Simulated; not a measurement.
**AlH₃O: density, localisation and related maps**

```yaml
atoms:
  - { symbol: Al, position_ang: [0.4811, -0.0069, 0.0646] }
  - { symbol: O, position_ang: [0.7040, -0.1520, 1.7209] }
  - { symbol: H, position_ang: [0.0500, -0.2398, 2.3865] }
  - { symbol: H, position_ang: [1.7691, 0.1275, -0.8222] }
  - { symbol: H, position_ang: [-0.9781, -0.0103, -0.5324] }
```

The calculation used RHF/def2-TZVP.

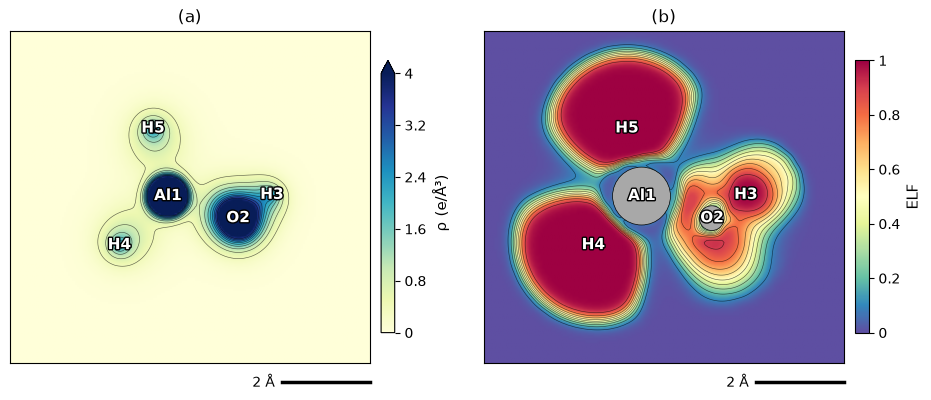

Figure 1. (a) electron density; (b) ELF on the molecular plane. Grey discs cover the atomic cores in the ELF map.

Question: What do the fields say about this system?

Answer: Atoms in the plane: Al, O and H. Al–O (1.68 Å): ρ is about 0.95 e/Å³ halfway; the ELF peaks at about 0.90 in the valence shell of O, 0.6 Å from its nucleus, and is about 0.40 at the midpoint. O–H (0.94 Å): the density is about 4 e/Å³ at the midpoint; the ELF climbs to about 1 towards the hydrogen, as it does in any bond to H (an ordinary covalent bond to hydrogen). Al–H (1.57 Å): ρ at the midpoint is about 0.57 e/Å³; the ELF climbs to about 1 towards the hydrogen. The ELF also peaks beside O2, away from the bonds: lone-pair regions.

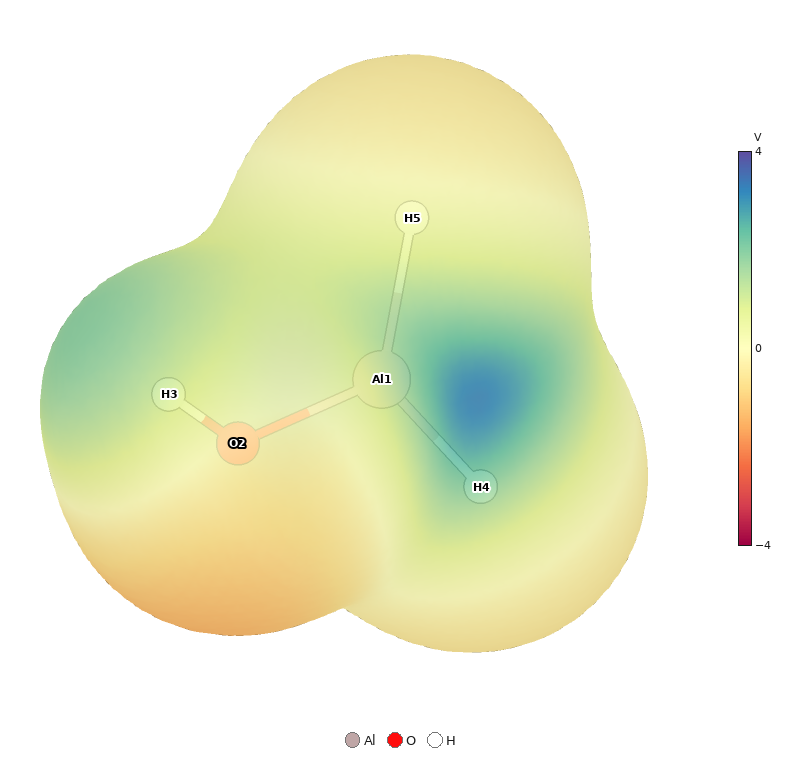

Figure 2. The molecular electrostatic potential painted on the density surface at 0.001 e/bohr³, seen at a tilt; red is negative and blue positive.

Question: Describe the electrostatic potential map.

Answer: The most negative region (about −1.4 V) lies over O2, the most positive (about +3.2 V) over Al1. O2 is a likely acceptor of a hydrogen bond.

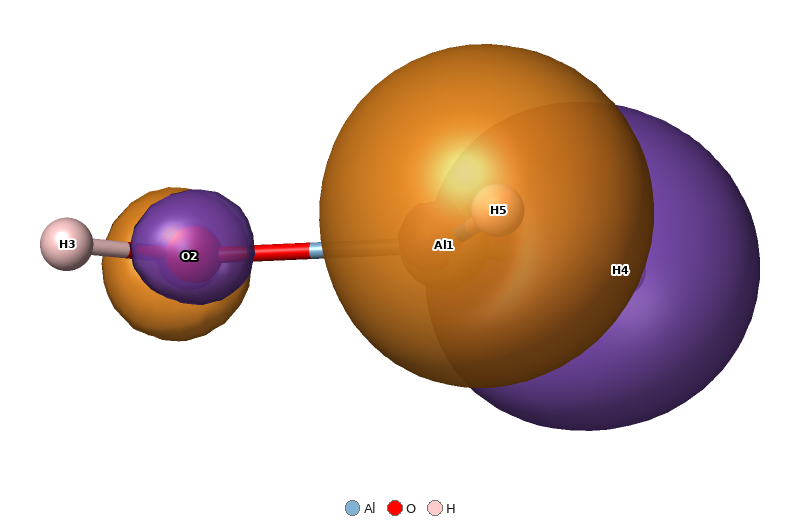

Figure 3. The HOMO at ±0.15 Å⁻³ᐟ² (orange and purple are the two phases), seen from one side.

Question: What is the character of this orbital?

Answer: By Hirshfeld shares it lies mainly on Al1 (about 35 %), H5 (about 35 %) and H4 (about 30 %); it is symmetric in the molecular plane (an in-plane orbital: σ, lone-pair or in-plane π type). Its energy is −11.59 eV.

Cost: the run behind this (5 atoms in its input) took 6.3 s of wall time on one thread of Arm Neoverse V1, with a peak memory of 0.12 GiB. The command was `dft run input.yaml --threads 1 --pin off --max-ram 2048MiB --backend cpu --events-out ev --progress --plain --runs-dir out`. The host was shared with other jobs. The program was a development build.
